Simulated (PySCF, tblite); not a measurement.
# C₂HF₃O₂: protonation, part 2 of 3

tblite 0.8.0 and PySCF 2.14.0. Atoms count from 0. The steps go on from the part before.

### Step 8. Harmonic vibrations with GFN2-xTB

The job: settings as JSON, then the geometry in Å.

```
{"job": {"kind": "ir", "xc": "GFN2-xTB", "basis": "xTB"}, "charge": 1, "multiplicity": 1}
O      0.609214     0.866407    -1.450646
C      0.471762     0.028001    -0.515475
O      1.283900    -0.892267    -0.288767
C     -0.781980     0.100767     0.453095
F     -1.519197     1.133167     0.051529
F     -1.481145    -1.007147     0.361151
F     -0.380261     0.296904     1.687934
H      2.085292    -0.989095    -0.861205
H     -0.064704     1.575574    -1.586306
```

What it wrote:

```text
mode    cm-1     km/mol
  1      37.1      1.46
  2     186.2      0.00
  3     193.3      4.11
  4     346.3     25.55
  5     384.9      7.97
  6     439.3      9.70
  7     538.2      4.31
  8     584.3     64.00
  9     680.7      1.85
 10     707.0    134.60
 11     734.6     45.57
 12     785.0    329.85
 13    1033.1    172.43
 14    1036.5    206.73
 15    1081.5    342.80
 16    1130.4    143.46
 17    1157.7    352.40
 18    1418.6    147.51
 19    1635.9    540.31
 20    3137.0    402.87
 21    3161.5    200.06
ZPE 122.073  H(298)-E 142.230  G(298)-E 40.806 kJ/mol  S 340.18 J/(mol K)
```

Which atoms move in the most intense modes:

| cm⁻¹ | km/mol | atoms |
| --- | --- | --- |
| 785 | 329.9 | H7 64 %, C1 16 %, O2 12 % |
| 1033 | 172.4 | C3 61 %, F4 16 % |
| 1036 | 206.7 | H8 61 %, H7 22 %, O0 10 % |
| 1082 | 342.8 | H7 40 %, O2 27 %, H8 16 %, O0 12 % |
| 1158 | 352.4 | C3 71 %, F5 14 %, F6 14 % |
| 1636 | 540.3 | C1 70 %, O2 19 %, O0 10 % |
| 3137 | 402.9 | H7 81 %, H8 14 % |
| 3162 | 200.1 | H8 80 %, H7 14 % |

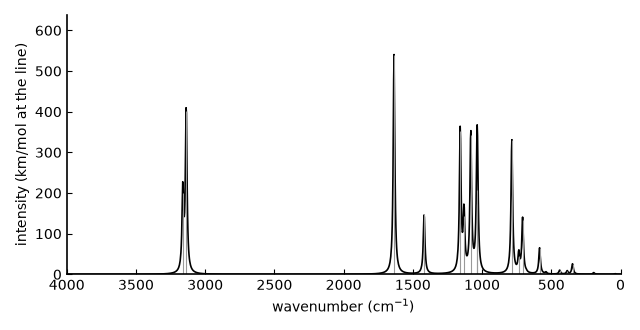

The infrared spectrum from these modes, unscaled. Lines are broadened to a width of 14 cm⁻¹ (Lorentzian).

### Step 9. Optimising the geometry at PBE0-D3(BJ)/def2-SVP

This step treats C2H2F3O2+, `OC(=[OH+])C(F)(F)F`.

The job, as its differences from that of step 8:

```diff
@@ -1,2 +1,2 @@
-{"job": {"kind": "ir", "xc": "GFN2-xTB", "basis": "xTB"}, "charge": 1, "multiplicity": 1}
+{"job": {"xc": "PBE0", "basis": "def2-SVP", "d3": "d3bj", "grid": 1, "kind": "geom"}, "charge": 1, "multiplicity": 1}
 O      0.609214     0.866407    -1.450646
```

What it wrote:

```text
step   0  E = -526.16962819  max force = 0.025291
step   1  E = -526.16776691  max force = 0.027162
step   2  E = -526.17053889  max force = 0.019282
step   3  E = -526.17165257  max force = 0.017904
step   4  E = -526.17246441  max force = 0.002869
step   5  E = -526.17249401  max force = 0.001511
step   6  E = -526.17250344  max force = 0.000377
optimisation converged
```

Run time: 25 s. Hardware: 1 thread of Arm Neoverse V2, shared host.

Along the way: (the energy doesn't fall at every step)

```
step  energy from step 0 (eV)  largest force component (eV/Å)
   0                   0.0000                          1.3005
   1                   0.0506                          1.3967
   2                  -0.0248                          0.9915
   3                  -0.0551                          0.9207
   4                  -0.0772                          0.1475
   5                  -0.0780                          0.0777
   6                  -0.0782                          0.0194
```

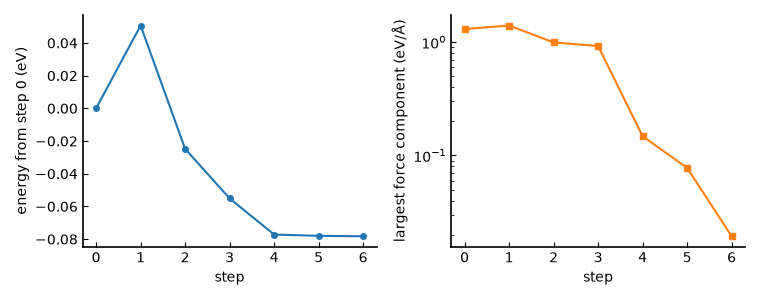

Energy and force, step by step.

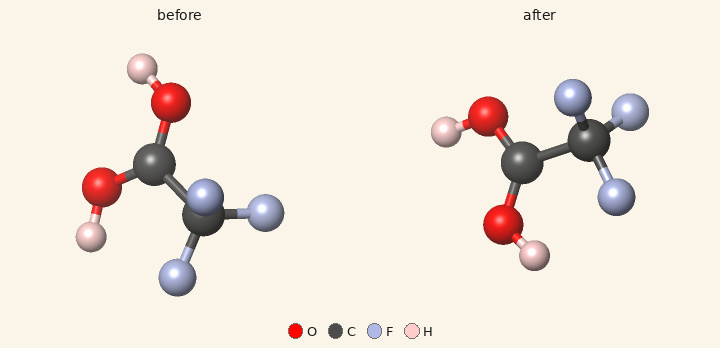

The geometry before (left) and after (right).

Close pairs (by a distance rule), those that changed most:

| bond | before (Å) | after (Å) | change (Å) |
| --- | --- | --- | --- |
| C1–C3 | 1.586 | 1.556 | -0.030 |
| C3–F5 | 1.313 | 1.305 | -0.008 |
| C3–F6 | 1.313 | 1.305 | -0.008 |
| C1–O2 | 1.248 | 1.256 | +0.008 |
| O2–H7 | 0.990 | 0.982 | -0.007 |
| O0–H8 | 0.988 | 0.983 | -0.005 |
| C3–F4 | 1.331 | 1.326 | -0.004 |
| O0–C1 | 1.263 | 1.262 | -0.001 |

The end geometry stands in the next job.

```
                         at the end point                value
  point group (found at 0.08 Å tolerance)                   Cs
rotational constants (GHz, main isotopes)  3.822, 2.489, 2.048
```

### Step 10. Harmonic vibrations (C2H2F3O2+, OC(=[OH+])C(F)(F)F): PBE0-D3(BJ)/def2-SVP

The job: settings as JSON, then the geometry in Å.

```
{"job": {"xc": "PBE0", "basis": "def2-SVP", "d3": "d3bj", "grid": 2, "kind": "hessian"}, "charge": 1, "multiplicity": 1}
O     -0.595440     1.358202    -0.886966
C      0.193576     0.406167    -0.634638
O      1.242420     0.224527    -1.301489
C     -0.090943    -0.597195     0.519858
F     -1.244052    -0.224799     1.058684
F     -0.181560    -1.798187     0.017887
F      0.874672    -0.513916     1.393636
H      1.399553     0.871606    -2.023704
H     -1.378290     1.386340    -0.293050
```

What it wrote:

```text
coarse grid: 8848 points
cycle   1  E = -525.8498054112  dE =  1.897e+00  |g| = 1.158e+00  |ddm| = 3.254e+00
cycle   2  E = -525.5063126653  dE =  3.435e-01  |g| = 1.868e+00  |ddm| = 1.951e+00
cycle   3  E = -526.0953750764  dE = -5.891e-01  |g| = 6.827e-02  |ddm| = 1.211e+00
cycle   4  E = -526.0959138890  dE = -5.388e-04  |g| = 4.342e-02  |ddm| = 7.542e-02
cycle   5  E = -526.0962333560  dE = -3.195e-04  |g| = 1.181e-02  |ddm| = 3.522e-02
cycle   6  E = -526.0962546078  dE = -2.125e-05  |g| = 3.878e-03  |ddm| = 1.019e-02
cycle   7  E = -526.0962573063  dE = -2.699e-06  |g| = 1.052e-03  |ddm| = 3.058e-03
final grid: 90392 points
cycle   8  E = -526.1724375837  dE = -2.005e-05  |g| = 8.425e-03  |ddm| = 1.724e-02
cycle   9  E = -526.1724200439  dE =  1.754e-05  |g| = 1.297e-02  |ddm| = 1.338e-02
cycle  10  E = -526.1724502377  dE = -3.019e-05  |g| = 6.307e-04  |ddm| = 8.146e-03
cycle  11  E = -526.1724503003  dE = -6.255e-08  |g| = 2.635e-04  |ddm| = 5.850e-04
cycle  12  E = -526.1724503124  dE = -1.216e-08  |g| = 7.014e-05  |ddm| = 2.095e-04
cycle  13  E = -526.1724503134  dE = -9.925e-10  |g| = 9.302e-06  |ddm| = 6.068e-05
cycle  14  E = -526.1724503134  dE = -1.319e-11  |g| = 3.433e-06  |ddm| = 8.906e-06
converged SCF energy = -526.1724503134

mode    cm-1
  1      37.5
  2     226.2
  3     236.8
  4     380.3
  5     434.5
  6     514.9
  7     611.8
  8     662.9
  9     698.3
 10     732.3
 11     812.4
 12     835.8
 13    1159.8
 14    1172.5
 15    1224.1
 16    1330.4
 17    1354.6
 18    1617.9
 19    1786.0
 20    3633.6
 21    3656.1
ZPE 138.281  H(298)-E 157.185  G(298)-E 58.128 kJ/mol  S 332.24 J/(mol K)
```

Wall time 2 min (1 thread of Arm Neoverse V2, shared host); peak memory 1.6 GiB.

Zero-point energy 138.28 kJ/mol (xTB gave 122.07).

### Step 11. Single point (C2H2F3O2+, OC(=[OH+])C(F)(F)F): wB97X-D3(BJ)/def2-TZVP

Geometry: PBE0-D3(BJ)/def2-SVP.

The job, as its differences from that of step 10:

```diff
@@ -1,2 +1,2 @@
-{"job": {"xc": "PBE0", "basis": "def2-SVP", "d3": "d3bj", "grid": 2, "kind": "hessian"}, "charge": 1, "multiplicity": 1}
+{"job": {"kind": "sp", "xc": "wB97X", "basis": "def2-TZVP", "d3": "d3bj", "grid": 2}, "charge": 1, "multiplicity": 1}
 O     -0.595440     1.358202    -0.886966
```

What it wrote:

```text
coarse grid: 8848 points
cycle   1  E = -527.0717787406  dE =  2.141e+00  |g| = 1.281e+00  |ddm| = 2.463e+00
cycle   2  E = -527.0389858734  dE =  3.279e-02  |g| = 1.509e+00  |ddm| = 1.416e+00
cycle   3  E = -527.3771113835  dE = -3.381e-01  |g| = 8.124e-02  |ddm| = 6.075e-01
cycle   4  E = -527.3781431441  dE = -1.032e-03  |g| = 2.568e-02  |ddm| = 6.077e-02
cycle   5  E = -527.3782686776  dE = -1.255e-04  |g| = 6.583e-03  |ddm| = 2.462e-02
cycle   6  E = -527.3782773563  dE = -8.679e-06  |g| = 3.471e-03  |ddm| = 5.987e-03
cycle   7  E = -527.3782794515  dE = -2.095e-06  |g| = 8.038e-04  |ddm| = 2.276e-03
final grid: 90392 points
cycle   8  E = -527.3843539489  dE = -7.595e-05  |g| = 8.429e-03  |ddm| = 2.647e-02
cycle   9  E = -527.3843544694  dE = -5.205e-07  |g| = 7.971e-03  |ddm| = 5.892e-03
cycle  10  E = -527.3843624175  dE = -7.948e-06  |g| = 4.887e-04  |ddm| = 2.893e-03
cycle  11  E = -527.3843624568  dE = -3.937e-08  |g| = 1.864e-04  |ddm| = 3.235e-04
cycle  12  E = -527.3843624635  dE = -6.651e-09  |g| = 5.825e-05  |ddm| = 1.206e-04
converged SCF energy = -527.3843624635
```

Wall time 10 s (1 thread of Arm Neoverse V2, shared host); peak memory 0.73 GiB.

### Step 12. Optimising the geometry with GFN2-xTB

This step treats C2H2F3O2+, `O=C([OH2+])C(F)(F)F`.

The job: settings as JSON, then the geometry in Å.

```
{"job": {"kind": "relax", "xc": "GFN2-xTB", "basis": "xTB"}, "charge": 1, "multiplicity": 1}
O      0.659600     1.117400    -1.181000
C      0.420500     0.205200    -0.477400
O      1.191300    -0.903200    -0.337500
C     -0.775200     0.134500     0.481200
F     -1.556300     1.166300     0.347200
F     -1.489100    -0.984700     0.263000
F     -0.348400     0.098700     1.751500
H      1.934100    -0.797100    -0.946400
H      1.096200    -1.665400     0.283000
```

What it wrote:

```text
step      E/eV     max force
  0    -736.21862    3.285
  1    -736.37881    2.323
  2    -736.44472    2.668
  3    -736.49629    0.545
  4    -736.51326    0.486
  5    -736.53519    0.751
  6    -736.54936    0.464
  7    -736.55646    0.230
  8    -736.55958    0.185
  9    -736.56131    0.175
 10    -736.56243    0.105
 11    -736.56317    0.074
 12    -736.56377    0.091
 13    -736.56440    0.104
 14    -736.56519    0.087
 15    -736.56609    0.079
 16    -736.56701    0.100
 17    -736.56800    0.141
 18    -736.56928    0.150
 19    -736.57082    0.126
 20    -736.57211    0.100
 21    -736.57281    0.067
 22    -736.57317    0.062
 23    -736.57354    0.058
 24    -736.57399    0.068
 25    -736.57437    0.064
 26    -736.57462    0.051
 27    -736.57478    0.037
 28    -736.57497    0.059
 29    -736.57521    0.056
 30    -736.57537    0.037
 31    -736.57544    0.024
 32    -736.57551    0.029
 33    -736.57560    0.045
 34    -736.57575    0.048
 35    -736.57595    0.047
 36    -736.57624    0.050
 37    -736.57658    0.054
 38    -736.57688    0.053
 39    -736.57707    0.047
 40    -736.57722    0.042
 41    -736.57738    0.047
 42    -736.57758    0.062
 43    -736.57780    0.074
 44    -736.57805    0.077
 45    -736.57834    0.079
 46    -736.57865    0.089
 47    -736.57900    0.084
 48    -736.57927    0.043
 49    -736.57938    0.033
 50    -736.57952    0.047
 51    -736.57984    0.112
 52    -736.58045    0.182
 53    -736.58134    0.219
 54    -736.58208    0.158
 55    -736.58244    0.061
 56    -736.58279    0.061
 57    -736.58298    0.058
 58    -736.58345    0.057
 59    -736.58422    0.097
 60    -736.58539    0.142
 61    -736.58702    0.146
 62    -736.58909    0.196
 63    -736.59052    0.416
 64    -736.59259    0.251
 65    -736.59417    0.107
 66    -736.59535    0.187
 67    -736.59668    0.180
 68    -736.59792    0.157
 69    -736.59939    0.179
 70    -736.59969    0.105
 71    -736.60016    0.050
 72    -736.60030    0.060
 73    -736.60043    0.013
 74    -736.60044    0.013
 75    -736.60045    0.004
```

Step by step: (not every step is listed)

```
step  energy from step 0 (eV)  largest force (eV/Å)
   0                   0.0000                3.2850
   1                  -0.1602                2.3228
   2                  -0.2261                2.6683
   3                  -0.2777                0.5449
   4                  -0.2946                0.4857
   5                  -0.3166                0.7510
   6                  -0.3307                0.4639
   7                  -0.3378                0.2304
   8                  -0.3410                0.1846
  14                  -0.3466                0.0873
  20                  -0.3535                0.0995
  26                  -0.3560                0.0511
  32                  -0.3569                0.0292
  38                  -0.3583                0.0525
  44                  -0.3594                0.0766
  50                  -0.3609                0.0469
  56                  -0.3642                0.0610
  62                  -0.3705                0.1956
  68                  -0.3793                0.1566
  70                  -0.3811                0.1053
  71                  -0.3815                0.0498
  72                  -0.3817                0.0600
  73                  -0.3818                0.0129
  74                  -0.3818                0.0132
  75                  -0.3818                0.0044
```

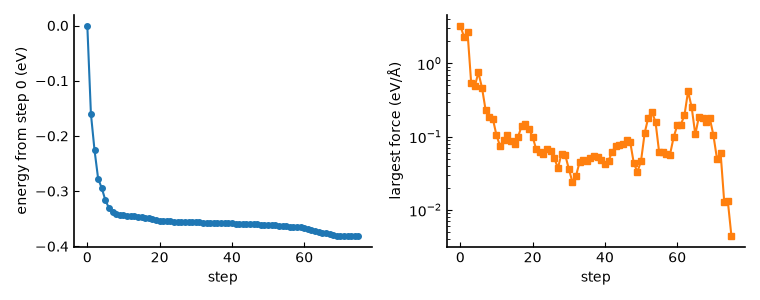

Energy and force, step by step.

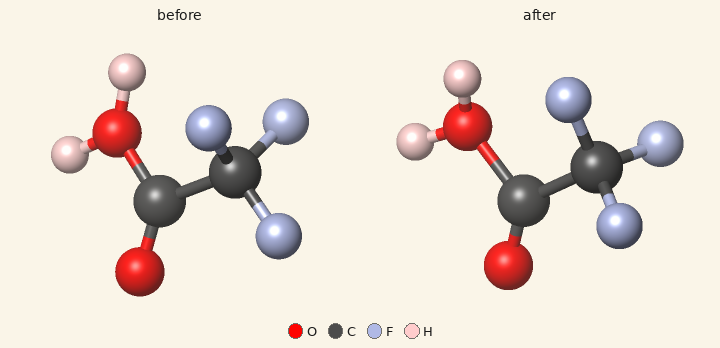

Before and after, at one scale.

Distances of close pairs at the start and the end, largest changes first:

```csv
bond,before (Å),after (Å),change (Å)
C1–O2,1.357,1.519,+0.162
C1–C3,1.534,1.569,+0.035
C3–F5,1.345,1.317,-0.028
O0–C1,1.177,1.151,-0.026
O2–H7,0.966,0.990,+0.024
C3–F4,1.301,1.307,+0.006
O2–H8,0.987,0.991,+0.003
C3–F6,1.341,1.338,-0.003
```

The next job starts from the end point, and lists it.

### Step 13. Vibrational analysis with GFN2-xTB

The job: settings as JSON, then the geometry in Å.

```
{"job": {"kind": "ir", "xc": "GFN2-xTB", "basis": "xTB"}, "charge": 1, "multiplicity": 1}
O      0.472755     0.889120    -1.492739
C      0.286799     0.207742    -0.584223
O      1.273564    -0.914207    -0.309212
C     -0.868239     0.112022     0.473879
F     -1.330900     1.307182     0.732565
F     -1.817290    -0.671367     0.004324
F     -0.372173    -0.434904     1.589308
H      2.103581    -0.878500    -0.848012
H      1.384688    -1.245400     0.617748
```

What it wrote:

```text
mode    cm-1     km/mol
  1      31.8     16.06
  2     175.2      1.82
  3     201.8     21.67
  4     308.2     67.05
  5     330.0      2.49
  6     389.7     10.69
  7     433.0     16.70
  8     484.5    254.47
  9     513.0     16.78
 10     553.0    270.40
 11     629.3    173.60
 12     681.2     32.74
 13     729.3     43.15
 14     895.9    136.04
 15    1048.0    198.78
 16    1101.0    292.83
 17    1168.9    318.57
 18    1295.7    187.93
 19    2006.2    304.04
 20    3113.9    318.94
 21    3132.4    206.18
ZPE 114.973  H(298)-E 136.888  G(298)-E 32.462 kJ/mol  S 350.25 J/(mol K)
```

Which atoms move in the most intense modes:

```csv
cm⁻¹,km/mol,atoms
484,254.5,"O2 40 %, H7 17 %, O0 11 %"
553,270.4,"H7 42 %, H8 20 %, O2 18 %"
1048,198.8,"C3 66 %, F6 17 %"
1101,292.8,"C3 70 %, F5 20 %"
1169,318.6,"C3 71 %, F4 22 %"
2006,304.0,"C1 59 %, O0 41 %"
3114,318.9,H8 88 %
3132,206.2,H7 89 %
```

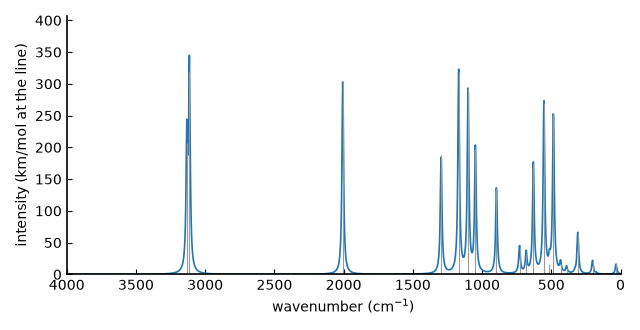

The infrared spectrum from these modes, unscaled. Lines are broadened to a width of 14 cm⁻¹ (Lorentzian).

(Part 2 of 3 ends here.)
